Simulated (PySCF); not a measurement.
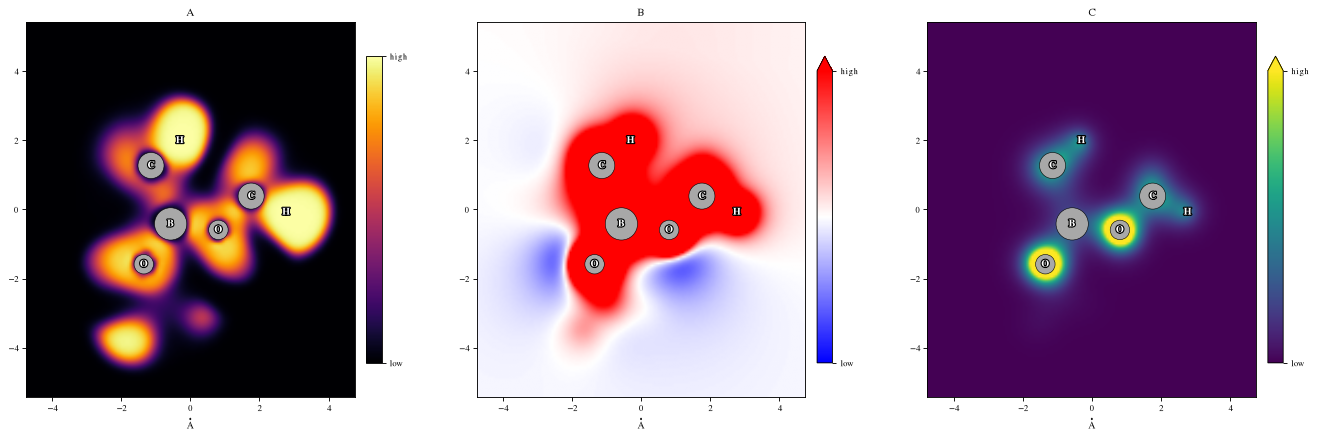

C₅H₁₁BO₂ (SMILES C=CCB(OC)OC): 3 fields on the plane of atoms C2, B4 and O5, with unlabelled colour scales. Grey discs cover the atomic cores.

Geometry: PBE0-D3(BJ)/def2-SVP.

These are results of revPBE/pcSseg-1, SCF density, gas phase, non-relativistic in PySCF 2.14.0, not measurements.

```yaml
atoms:
  - { symbol: C, position_ang: [1.2871, -0.3415, -0.8718] }
  - { symbol: C, position_ang: [0.9822, -1.3575, 0.0526] }
  - { symbol: C, position_ang: [0.9064, -1.1718, 1.4344] }
  - { symbol: B, position_ang: [0.0102, 0.0968, 0.3908] }
  - { symbol: O, position_ang: [0.4326, 1.2916, 0.9884] }
  - { symbol: C, position_ang: [0.1743, 2.4605, 0.2670] }
  - { symbol: O, position_ang: [-1.3487, -0.0002, 0.0909] }
  - { symbol: C, position_ang: [-1.9202, -0.9566, -0.7314] }
  - { symbol: H, position_ang: [2.0501, 0.4077, -0.6519] }
  - { symbol: H, position_ang: [1.0777, -0.5357, -1.9253] }
  - { symbol: H, position_ang: [0.3813, -2.1854, -0.3433] }
  - { symbol: H, position_ang: [0.3748, -1.9170, 2.0276] }
  - { symbol: H, position_ang: [1.5723, -0.4878, 1.9618] }
  - { symbol: H, position_ang: [-0.8913, 2.5457, -0.0073] }
  - { symbol: H, position_ang: [0.7698, 2.5070, -0.6670] }
  - { symbol: H, position_ang: [0.4466, 3.3258, 0.8898] }
  - { symbol: H, position_ang: [-1.9054, -1.9692, -0.2813] }
  - { symbol: H, position_ang: [-1.4245, -1.0185, -1.7201] }
  - { symbol: H, position_ang: [-2.9752, -0.6939, -0.9038] }
```

**Which field does each panel show? The fields are: electron density, electron localisation function and electrostatic potential.**

Panel A: electron localisation function. Panel B: electrostatic potential (strongly positive close to the atoms, with negative regions outside electron-rich atoms). Panel C: electron density. From the grid: C–O (1.38 Å): ρ is about 2.1 e/Å³ halfway, with its minimum of 1.8 e/Å³ about 0.5 Å from C; the ELF peaks at about 0.90 between the atoms; a polar covalent bond. B–O (1.39 Å): the density is about 1.9 e/Å³ at the midpoint; the ELF peaks at about 0.90 between the atoms: a shared but strongly polarised pair.

The revPBE/pcSseg-1 NMR shielding run behind this (19 atoms in its input) took 41 s on one thread of Arm Neoverse V2, with a peak memory of 0.71 GiB. The host was shared with other jobs, which can slow a run.
